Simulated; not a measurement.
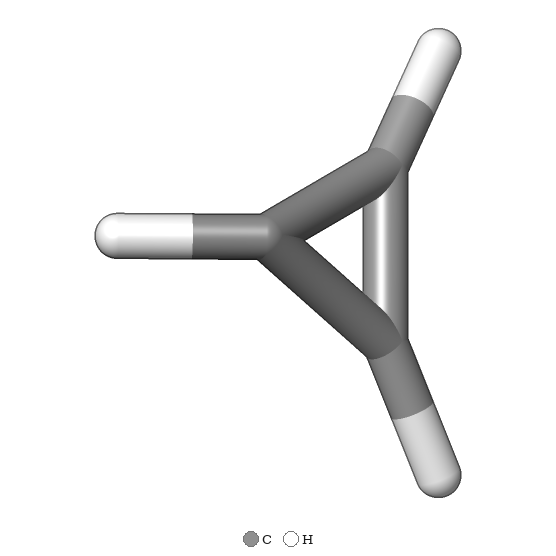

Starting geometry of the run.

The calculation was set up as follows.

```yaml
crystal:
  periodic: [false, false, false]
  atoms:
    - {symbol: C, position_ang: [-0.672466, -0.511517, -0.389217]}
    - {symbol: C, position_ang: [0.569561, 0.236618, -0.449301]}
    - {symbol: C, position_ang: [0.154522, -0.120709, 0.737447]}
    - {symbol: H, position_ang: [-1.684201, -0.200441, -0.649399]}
    - {symbol: H, position_ang: [1.315407, 0.727750, -1.051882]}
    - {symbol: H, position_ang: [0.317166, -0.131711, 1.802351]}
basis:
  gaussian: {orbitals: def2-SVP}
magnetization: {spin_polarized: true, initial_magnetization: 1}
hamiltonian: {xc: {name: r2SCAN}}
md: {timestep: 1 fs, n_steps: 20, ensemble: nvt_nose_hoover, temperature: 1500, initial_velocities: maxwell_boltzmann, seed: 496}
```

It was started with:

```sh
dft run in.yaml --threads 4 --pin off --events-out ev --progress --plain --max-ram 10444MiB
```

Result (its end):

```
mean field -3150.50679986 eV, -115.7789894046 hartree, gradient 1.5e-5 eV, S^2 0.800370; 0 other end points of the search recorded, 0 dependent functions left out
the calculation of the forces begins
reference -3150.50680760 eV, -115.7789896890 hartree; 11, 10 occupied and 46, 47 virtual orbitals, 648 factors
648 factors; their error is unknown
mean field -3150.50679986 eV, -115.7789894046 hartree, gradient 2.6e-5 eV, S^2 0.800370; 1 other end points of the search recorded, 0 dependent functions left out
the calculation of the forces begins
reference -3150.50680760 eV, -115.7789896890 hartree; 11, 10 occupied and 46, 47 virtual orbitals, 648 factors
md step    20: t =    20.00 fs  T =   671.7 K  F+E_penalty+E_count = -3150.50679986 eV  E_kin = 0.347315 eV  conserved = -3150.16545085 eV  (33 SCF iters)
Total energy: -3150.50680760 eV, -115.7789896890 hartree
Atom 0 at    -0.645110    -0.451451    -0.413080 Å, force     1.932072    -1.249488     1.508228 eV/Å
Atom 1 at     0.517338     0.187760    -0.480816 Å, force     1.034316     0.829905     0.681802 eV/Å
Atom 2 at     0.196149    -0.185955     0.802673 Å, force     0.372524    -0.234948     0.510394 eV/Å
Atom 3 at    -1.547563    -0.242900    -0.799434 Å, force    -3.840179     0.482142    -1.575902 eV/Å
Atom 4 at     1.077654     0.939863    -0.989091 Å, force     0.717878     0.355191    -0.806962 eV/Å
Atom 5 at     0.218578     0.342531     1.772254 Å, force    -0.216611    -0.182801    -0.317560 eV/Å
Dipole moment:     0.017501     0.343918    -0.112357 e Å
```

The run converged.

Cost: the calculation behind this (6 atoms in its input) needed 19 s of wall time on 4 threads of Arm Neoverse V1. The host was shared, and the program was a development build.
